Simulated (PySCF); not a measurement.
# C$_{3}$H$_{10}$N$_{2}$OSi (SMILES CN(C)[SiH2]C(N)=O): what the fields show

```xyz
17

C    -1.6232   -0.0115   -1.4552
N    -0.6400   -0.0826   -0.4009
C    -0.9417   -1.1378    0.5420
Si    0.2248    1.3330    0.0742
C     1.7610    0.7025    1.0336
N     2.3461   -0.4229    0.5632
O     2.2138    1.2963    1.9941
H    -2.6202    0.2266   -1.0682
H    -1.6804   -0.9727   -1.9733
H    -1.3381    0.7577   -2.1667
H    -1.9139   -0.9859    1.0242
H    -0.9708   -2.1003    0.0221
H    -0.1775   -1.1758    1.3145
H    -0.4649    2.3162    0.9172
H     0.6549    1.9417   -1.1889
H     3.1836   -0.7768    1.0011
H     1.9794   -0.8958   -0.2429
```

Geometry: GFN2-xTB.

These are results of PySCF, CAM-B3LYP/def2-SVPD, SCF density, gas phase, not measurements.

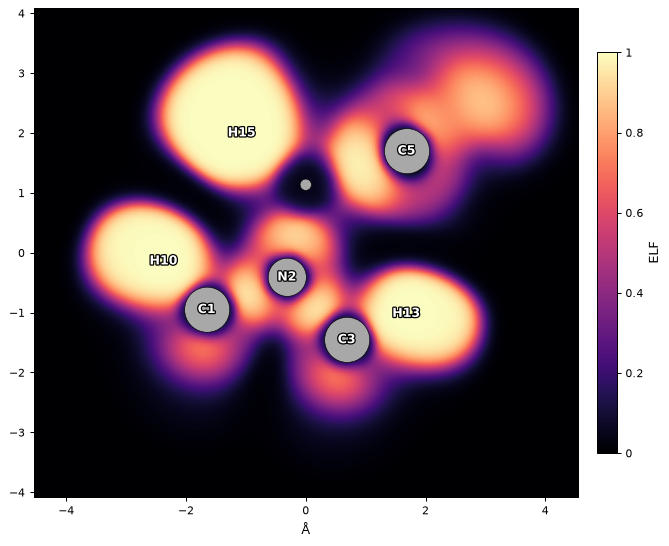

Figure 1. Electron localisation function on the plane of atoms C1, N2 and C3. Grey discs cover the atomic cores.

What do the fields say about this system?

Answer.
- The section cuts through C, N and H sites.
- C–N (1.44 Å): the ELF peaks at about 0.95 between the atoms, as expected for a shared electron pair.
- C–H (1.09 Å): the ELF climbs to about 1 towards the hydrogen, as it does in any bond to H (a covalent bond by its length).
- The ELF also peaks beside O7, away from the bonds: lone-pair regions.

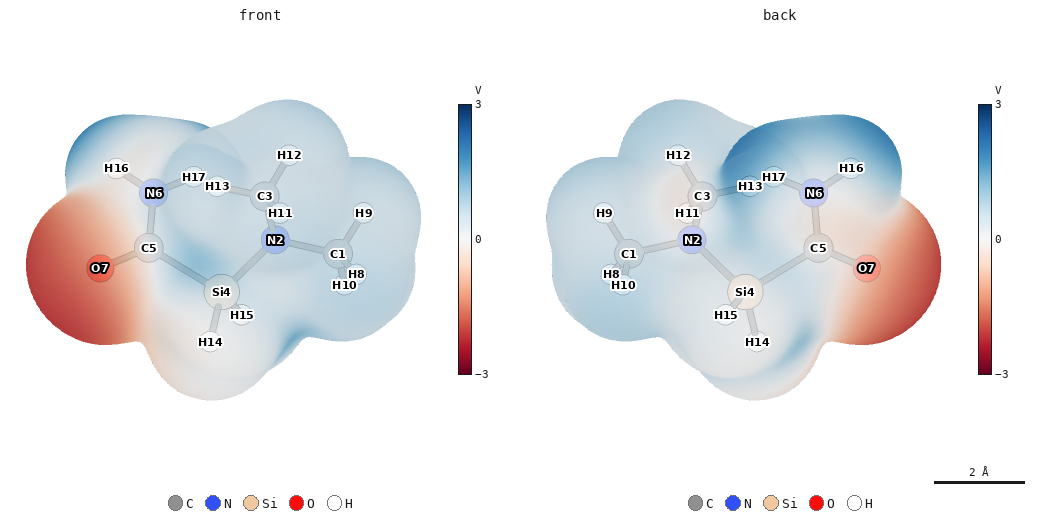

Figure 2. The molecular electrostatic potential painted on the density surface at 0.002 e/bohr³, seen from the front and from behind; red is negative and blue positive.

Describe the electrostatic potential map.

Answer. The most negative region (about −2.1 V, or −48 kcal/mol for a unit charge) lies over O7, the most positive (about +2.0 V, or +46 kcal/mol for a unit charge) over H16 and H17. O7 is a likely acceptor of a hydrogen bond.

How polar is the molecule by this calculation?

Answer. Its dipole moment is 4.34 D.

Cost: the TDDFT CAM-B3LYP/def2-SVPD run behind this (17 atoms in its input) took 77 s of wall time on one thread of Arm Neoverse V1, with a peak memory of 1.1 GiB. The host was shared, so the time is rough.
